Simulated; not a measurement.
# Cu(111) / 2 layers Ni(111) / Cu(111): conductance against the energy step, part 2 of 2

Wanted: the least effort in the energy step that serves for the transmission of Cu(111) / 2 layers Ni(111) / Cu(111).

unnamed code; plane-wave DFT, PBE, PAW files, collinear spin; ballistic transport by layer matching (Landauer), zero bias.

So far, junction conductance per cell (G₀): step 2 (rung 1) 0.573. Also lead conductance per cell (G₀): step 2 0.789.

## 4. Rung 3

This rung of a ladder sets the energy step to 0.013 eV.

input.yaml

```yaml
crystal:
  lattice:
    - [2.5561627297, 0.0, 0.0]
    - [-1.2780813649, 2.2137018601, 0.0]
    - [0.0, 0.0, 24.7379448128]
  atoms:
    - { symbol: Cu, position: [0.0, 0.0, 0.0421841455] }
    - { symbol: Cu, position: [0.3333333333, 0.6666666667, 0.1265524366] }
    - { symbol: Cu, position: [0.6666666667, 0.3333333333, 0.2109207277] }
    - { symbol: Cu, position: [0.0, 0.0, 0.2952890188] }
    - { symbol: Ni, position: [0.3333333333, 0.6666666667, 0.3765524366], spin: 1.0 }
    - { symbol: Ni, position: [0.6666666667, 0.3333333333, 0.4547109812], spin: 1.0 }
    - { symbol: Cu, position: [0.0, 0.0, 0.535974399] }
    - { symbol: Cu, position: [0.3333333333, 0.6666666667, 0.6203426901] }
    - { symbol: Cu, position: [0.6666666667, 0.3333333333, 0.7047109812] }
    - { symbol: Cu, position: [0.0, 0.0, 0.7890792723] }
    - { symbol: Cu, position: [0.3333333333, 0.6666666667, 0.8734475634] }
    - { symbol: Cu, position: [0.6666666667, 0.3333333333, 0.9578158545] }
magnetization:
  spin_polarized: true
kpoints:
  mp_grid: { grid: [14, 14, 1] }
hamiltonian:
  xc: pbe
scf:
  occupations: { method: fermi_dirac, width: 0.1 }
output:
  transmission:
    leads: [[0, 1]]
    kmesh: [22, 22]
    e_range: [-0.27, 0.27]
    de: 0.013
```

Launch:

```
$ dft run input.yaml --threads 4 --pin off --max-ram 8192MiB --backend cpu --events-out ev --progress --plain --runs-dir out
```

Numbers of over 12 decimals in the logs are rounded to 6 here.

Log:

```text
[...]
Crystal: 12 atoms, lattice volume = 139.982 Å³
Basis set: ecut = 420 eV, 2789 PW (Γ)
Bands: 137, of which v1, the nominal top of the filled ones, is band 113 counted from 1 (112 counted from 0)
Symmetry: 12 space group operations
[...]
k-points: 24 of 196
[...]
Starting moments: Σ|m| = 2 μB on 2 of 12 sites
[...]
points     : 52, standing for a mesh of 22 x 22
[...]
filled         : 4.7 meV under the level at which it is neutral
    channels       : 7.871901e-1 up, 7.871901e-1 down
[...]
slowest decay  : 0.0484 /Å at (0.0909, 0.0000)
  junction   : crystal 0 to crystal 0, -1.39 to 21.26 Å
    transmission   : 6.363540e-1 up, 5.249042e-1 down
[...]
resistance     : 3.1025e-4 Ω µm² beyond half of each lead's own
[key lines of the parts left out:]
SCF converged after 24 iterations
Magnetization: 0.7625 μB (113.3813 up, 112.6187 down)
Free energy (F): -77931.175408 eV
Fermi energy:    16.931128 eV
```

It took 1.9 min on 4 threads of Arm Neoverse V1, shared host; peak memory 1.2 GiB.

This step gave:

```yaml
junction_conductance_per_cell: 0.5733 G₀
estimated_errors_of_the_junction_s_conductance: 0, 0, 2.8, 1.6, 0.1 % (energy step, band edges, k-mesh, leads' steps, distance from neutral)
area_resistance_that_the_stack_adds_contact_term_taken_off_spin_by_spin: 0.3102 fΩ m²
```

Per spin. Transmission, zone mean against energy, zero at the Fermi level:

| energy (eV) | T up | T down |
| --- | --- | --- |
| -0.270 | 0.585 | 0.589 |
| -0.244 | 0.593 | 0.619 |
| -0.205 | 0.599 | 0.620 |
| -0.192 | 0.599 | 0.611 |
| -0.179 | 0.598 | 0.603 |
| -0.140 | 0.588 | 0.555 |
| -0.114 | 0.596 | 0.524 |
| -0.088 | 0.617 | 0.499 |
| -0.049 | 0.631 | 0.484 |
| -0.023 | 0.635 | 0.504 |
| 0.003 | 0.636 | 0.525 |
| 0.016 | 0.637 | 0.523 |
| 0.042 | 0.639 | 0.520 |
| 0.081 | 0.642 | 0.520 |
| 0.107 | 0.644 | 0.517 |
| 0.133 | 0.644 | 0.526 |
| 0.172 | 0.643 | 0.543 |
| 0.198 | 0.643 | 0.551 |
| 0.237 | 0.645 | 0.554 |
| 0.263 | 0.649 | 0.556 |

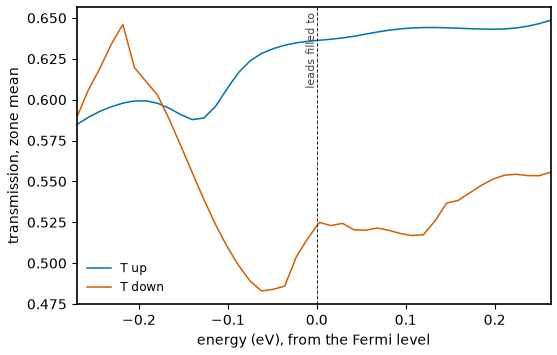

Transmission, zone mean against energy.

The conductance of the junction is 7.8e14 S/m², 0.0038 % over the 7.8e14 S/m² of the last finished run, within the error estimates, leads' steps apart, of 2.8 and 2.8 %.

## 5. Rung 4

This rung of a ladder sets the energy step to 0.0065 eV.

input.yaml, as its differences from that of step 4:

```diff
@@ -31,2 +31,2 @@
     e_range: [-0.27, 0.27]
-    de: 0.013
+    de: 0.0065
```

Log:

```text
[...]
Crystal: 12 atoms, lattice volume = 139.982 Å³
Basis set: ecut = 420 eV, 2789 PW (Γ)
Bands: 137, of which v1, the nominal top of the filled ones, is band 113 counted from 1 (112 counted from 0)
Symmetry: 12 space group operations
[...]
k-points: 24 of 196
[...]
Starting moments: Σ|m| = 2 μB on 2 of 12 sites
[...]
points     : 52, standing for a mesh of 22 x 22
[...]
filled         : 4.6 meV under the level at which it is neutral
    channels       : 7.871901e-1 up, 7.871901e-1 down
[...]
slowest decay  : 0.0484 /Å at (0.0909, 0.0000)
  junction   : crystal 0 to crystal 0, -1.39 to 21.26 Å
    transmission   : 6.363540e-1 up, 5.249042e-1 down
[...]
resistance     : 3.1026e-4 Ω µm² beyond half of each lead's own
[key lines of the parts left out:]
SCF converged after 24 iterations
Magnetization: 0.7625 μB (113.3813 up, 112.6187 down)
Free energy (F): -77931.175408 eV
Fermi energy:    16.931128 eV
```

Wall time 2.7 min (4 threads); peak memory 1.2 GiB.

Numbers from this step:

| Property | Result |
| --- | --- |
| junction conductance per cell | 0.5732 G₀ |
| area resistance that the stack adds (contact term taken off, spin by spin) | 0.3103 fΩ m² |

Per spin. Table of transmission, zone mean by energy, zero at the Fermi level:

| energy (eV) | T up | T down |
| --- | --- | --- |
| -0.25050 | 0.591 | 0.612 |
| -0.22450 | 0.597 | 0.641 |
| -0.21800 | 0.598 | 0.646 |
| -0.19850 | 0.599 | 0.616 |
| -0.17250 | 0.596 | 0.596 |
| -0.15300 | 0.591 | 0.572 |
| -0.12700 | 0.589 | 0.539 |
| -0.10100 | 0.607 | 0.510 |
| -0.07500 | 0.624 | 0.489 |
| -0.04900 | 0.631 | 0.484 |
| -0.02300 | 0.635 | 0.504 |
| 0.00300 | 0.636 | 0.525 |
| 0.02250 | 0.637 | 0.519 |
| 0.04850 | 0.639 | 0.520 |
| 0.07450 | 0.642 | 0.521 |
| 0.10050 | 0.644 | 0.517 |
| 0.12650 | 0.644 | 0.519 |
| 0.15250 | 0.644 | 0.537 |
| 0.17200 | 0.643 | 0.543 |
| 0.19800 | 0.643 | 0.551 |
| 0.22400 | 0.644 | 0.554 |
| 0.25000 | 0.646 | 0.553 |

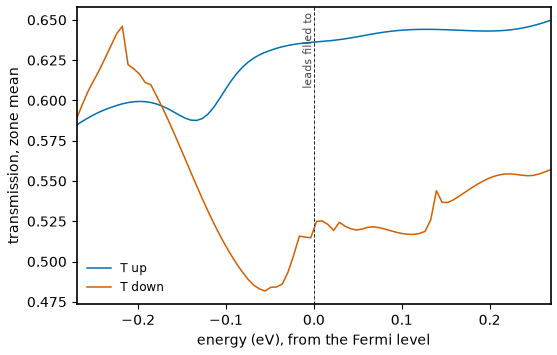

Transmission, zone mean, plotted against energy.

The conductance of the junction is 7.8e14 S/m², 0.0025 % under the 7.8e14 S/m² of the last finished run, within the error estimates, leads' steps apart, of 2.8 and 2.8 %.

## 6. Cost and result by level

Times are for 4 threads of Arm Neoverse V1, shared host. The series side by side:

| no. | rung (eV) | conductance of the junction (S/m²) | area resistance that the stack adds (contact term taken off, spin by spin) (fΩ m²) | time | memory (GiB) |
| --- | --- | --- | --- | --- | --- |
| 1 | 0.0065 | 7.85e14 | 0.3103 | 2.7 min | 1.2 |
| 2 | 0.013 | 7.85e14 | 0.3102 | 1.9 min | 1.2 |
| 3 | 0.026 | 7.85e14 | 0.3103 | 86 s | 1.2 |
| 4 | 0.038 | 7.85e14 | 0.3103 | 79 s | 1.2 |

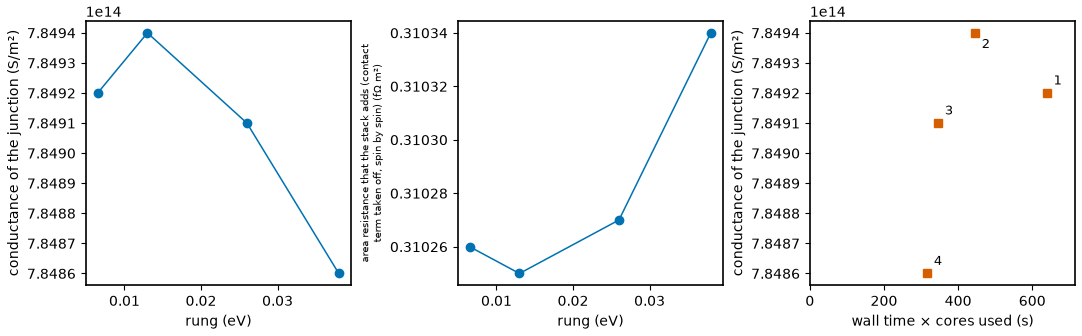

The series as plots; the last panel sets the first result against cost, with the runs numbered as in the table.

The runs together, line t_junction_0_up. The t_junction_0_up by energy, zero at the Fermi level:

| energy (eV) | 0.0065 | 0.013 | 0.026 | 0.038 |
| --- | --- | --- | --- | --- |
| -0.2505 | 0.591 | 0.591 | 0.591 | 0.590 |
| -0.1985 | 0.599 | 0.599 | 0.599 | 0.599 |
| -0.1530 | 0.591 | 0.591 | 0.591 | 0.592 |
| -0.1010 | 0.607 | 0.607 | 0.606 | 0.606 |
| -0.0490 | 0.631 | 0.631 | 0.631 | 0.630 |
| 0.0030 | 0.636 | 0.636 | 0.636 | 0.636 |
| 0.0485 | 0.639 | 0.639 | 0.639 | 0.639 |
| 0.1005 | 0.644 | 0.644 | 0.644 | 0.643 |
| 0.1525 | 0.644 | 0.644 | 0.644 | 0.644 |
| 0.1980 | 0.643 | 0.643 | 0.643 | 0.643 |
| 0.2500 | 0.646 | 0.646 | 0.646 | 0.647 |

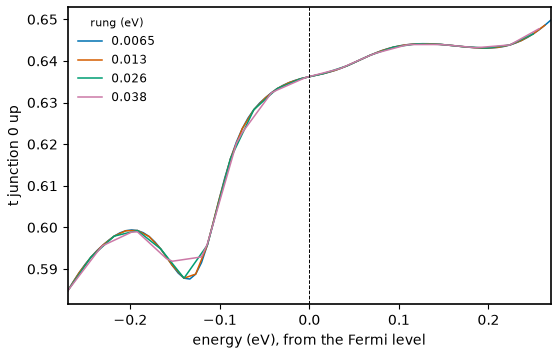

t_junction_0_up against energy.

## 7. Summary of results

| Item | Value |
| --- | --- |
| conductance, energy step 0.038 | 0.7849×10¹⁵ S/m² |
| conductance, energy step 0.026 | 0.7849×10¹⁵ S/m² |
| conductance, energy step 0.013 | 0.7849×10¹⁵ S/m² |
| conductance, energy step 0.0065 | 0.7849×10¹⁵ S/m² |

What this shows: Over the ladder the conductance spans 0.010 %. Distance from the last rung (0.0065, 2.7 min): 0.038: 0.0076 % in 79 s; 0.026: 0.0013 % in 86 s; 0.013: 0.0025 % in 1.9 min. From 0.038 on, every rung lies within 2 % of the last, at 49 % of its time. The area resistance, a difference of two terms and so more sensitive, spans 0.310 to 0.310 fΩ m² over the rungs at advised settings. The last rung is a reference, not a proven limit, and errors from the settings that all rungs share don't show in this ladder. One magnetic start was tried, and the two spins conduct in parallel without mixing. Ni(111) is stretched by 2.6 % in plane to fit Cu(111), at its own atomic volume.

[Logs are printed without paths, hosts, clocks, repeated set-up lines and the standing remarks that a program may print on its own settings, such as how far it seeks lower states.]

[Hosts, paths, dates, database ids (printed as entryN), source tags and the programs' standing remarks are cut or masked in the printed files.]
